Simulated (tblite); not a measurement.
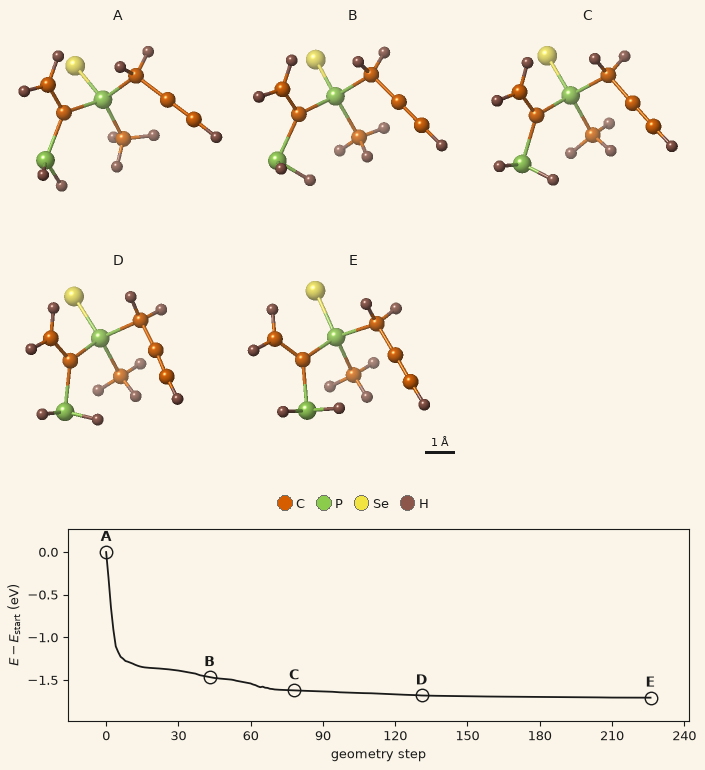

Frames of a relaxation of C6H10P2Se, marked on the history of the run. Style: ball-and-stick. Shown at a tilt.

Theory: tblite 0.8.0, GFN2-xTB geometry optimisation, gas phase. 

What happens along the run?

Over 226 geometry steps the energy falls by 1.706 eV. The atom that moves furthest after the best rigid fit is an H atom (2.56 Å). By element the largest moves are H 2.56 Å, P 0.98 Å, C 0.94 Å, Se 0.77 Å. Among the contacts that change: H–P 1.439 → 1.392 Å, C–P 1.786 → 1.827 Å, C–P 1.818 → 1.856 Å, C–H 1.119 → 1.090 Å. Among the angles between lasting bonds that change: H–P–H 114.6° → 93.1°, C–P–H 113.8° → 95.1°, Se–P–C 99.3° → 115.7°. Among other motions, groups turn about C–P by about 50°, C–P by about 35°, C–P by about 30°. From step 0 to 43: an H atom moves most (0.78 Å), energy −1.465 eV. From step 43 to 78: an H atom moves most (0.92 Å), energy −0.155 eV. From step 78 to 131: an H atom moves most (0.98 Å), energy −0.059 eV. From step 131 to 226: an H atom moves most (0.78 Å), energy −0.026 eV.

```
step  E − E(0), eV
   0        0.0000
   1       -0.3073
   2       -0.6484
   3       -0.9081
   4       -1.1049
   5       -1.1708
   6       -1.2264
   7       -1.2483
   8       -1.2756
   9       -1.2843
  10       -1.2951
  21       -1.3617
  33       -1.4033
  44       -1.4697
  55       -1.5122
  67       -1.5912
  78       -1.6207
  90       -1.6320
 101       -1.6469
 112       -1.6571
 124       -1.6715
 135       -1.6827
 146       -1.6870
 158       -1.6919
 169       -1.6944
 181       -1.6972
 192       -1.6982
 203       -1.7017
 215       -1.7050
 226       -1.7055
```

Run time: the GFN2-xTB geometry optimisation behind this (19 atoms in its input) took 3.5 s on one thread of Intel Xeon 6975P-C, with a peak memory of 0.18 GiB. The host was shared with other jobs, which can slow a run.
